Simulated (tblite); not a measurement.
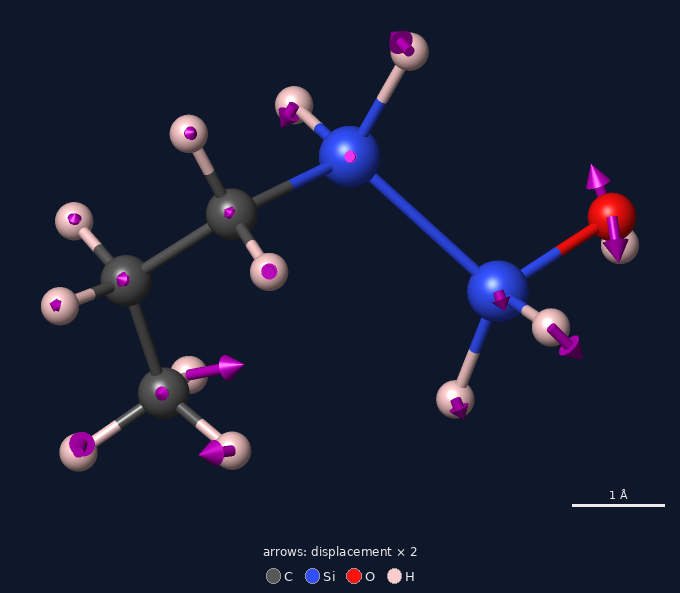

This is a relaxation of C₃H₁₂OSi₂. The starting structure is drawn; purple arrows show the displacements, 2 times their true length. The two geometries are superimposed by the best rigid fit.

Style: ball-and-stick. Shown at a tilt.

The calculation used tblite 0.8.0, GFN2-xTB geometry optimisation, gas phase. 

Which element moves most?

Answer. Hydrogen: up to 0.49 Å, against 0.26 Å for oxygen.

Describe the change and its energy.

Answer. The energy falls by 53.4 kJ/mol in 88 geometry steps. The largest move after the best rigid fit is that of an H atom, 0.49 Å. By element the largest moves are H 0.49 Å, O 0.26 Å, Si 0.12 Å, C 0.07 Å. Some distances before and after: O–Si 1.721 → 1.632 Å, Si–Si 2.224 → 2.310 Å, C–Si 1.841 → 1.908 Å, C–H 1.134 → 1.088 Å. Bond angles that change, for instance: Si–O–H 113.4° → 122.4°, Si–Si–H 107.5° → 115.9°, O–Si–H 106.7° → 99.5°. Among other motions, groups turn about O–Si by about 50°.

Time and hardware: the GFN2-xTB geometry optimisation behind this (18 atoms in its input) needed 1.1 s of wall time on one thread of Arm Neoverse N1, with a peak memory of 0.18 GiB. The host was shared with other jobs, which can slow a run.
